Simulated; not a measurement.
# TiC/AlN/NbN: predicting the conductance of a thicker barrier

**Method.** Plane waves with PAW datasets, PBE. Interfaces are relaxed in a short slab (with D3(BJ) where the barrier is layered), set between ideal electrode layers that go on as semi-infinite leads, and the zero-bias conductance G at 300 K comes from T(E) on a typed mesh. The error is the largest of the program's estimates from energy step, mesh, the leads' potential steps and neutrality; its separate bound for narrow resonances between the energies solved isn't counted and can be far larger. The lower electrode is TiC (rock salt 001), the upper NbN (rock salt 001) and the barrier AlN (zinc blende 001), on a net of side 3.087 Å; d is the distance between the electrodes' last planes.

Runs in hand:

| planes in the barrier | d (Å) | G (S/m²) | error (%) | lead step (meV) |
| --- | --- | --- | --- | --- |
| 4 | 7.96 | 1.14e13 | 27 | 10 |
| 6 | 10.18 | 1.83e12 | 27 | 10 |

Task: A further run has 8 planes, d = 12.40 Å. Fit G ∝ exp(−βd) to the rows shown and predict its conductance.

**Worked fit.** Through two points, β = ln(1.14e13 / 1.83e12) / (10.18 − 7.96) = 1.83 / 2.22 = 0.825 Å⁻¹. From the last point shown, G = 1.83e12 × exp(−0.825 × 2.22) = 2.93e11 S/m².

Check: The run gave 6.42e11 S/m², with an error estimate of 39 % and a lead step of 10 meV. The prediction is 0.456 times that, too low by a factor of 2.2. Step by step the slopes are 0.83 and 0.47 Å⁻¹, falling with thickness. How much of this is a real bend and how much error of the rows wasn't traced.

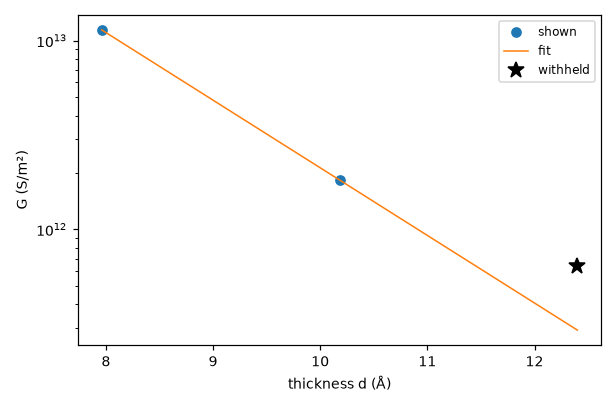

Fit and withheld run.

**Limits.** The interfaces are ideal, one cell wide, strained to a common net and relaxed from one registry with their symmetry kept. PBE's gaps are too small, so true decay constants are likely larger where the Fermi level lies deep in a gap. No spin-orbit coupling, phonons, disorder or image charges enter. The rows shown are chosen by tests on error estimates (under 100 to 120 %), lead steps (under 150 meV, though the program warns over 25), intact interfaces and, for fits, a steady trend in the rows shown; the data set holds 414 series of this kind, and not all pass.

Wall times in the study that this comes from, which may hold more runs than are used here (PBE, cutoff 420 eV), all on 4 threads of Arm Neoverse V2, shared host:

| run | formula | atoms | k-mesh | wall time |
| --- | --- | --- | --- | --- |
| cell relaxation | TiC | 4 | 12×12×7 | 5.2 s |
| cell relaxation | NbN | 4 | 12×12×7 | 5 s |
| relaxation of atoms | TiNbAlCN2 | 24 | 8×8×1 | 3.3 min |
| SCF and transmission | Ti6Nb6AlC6N7 | 52 | 10×10×1 | 13 min |
| SCF and transmission | Ti4Nb4AlC4N5 | 54 | 10×10×1 | 14 min |
| SCF and transmission | Ti3Nb3AlC3N4 | 56 | 10×10×1 | 14 min |
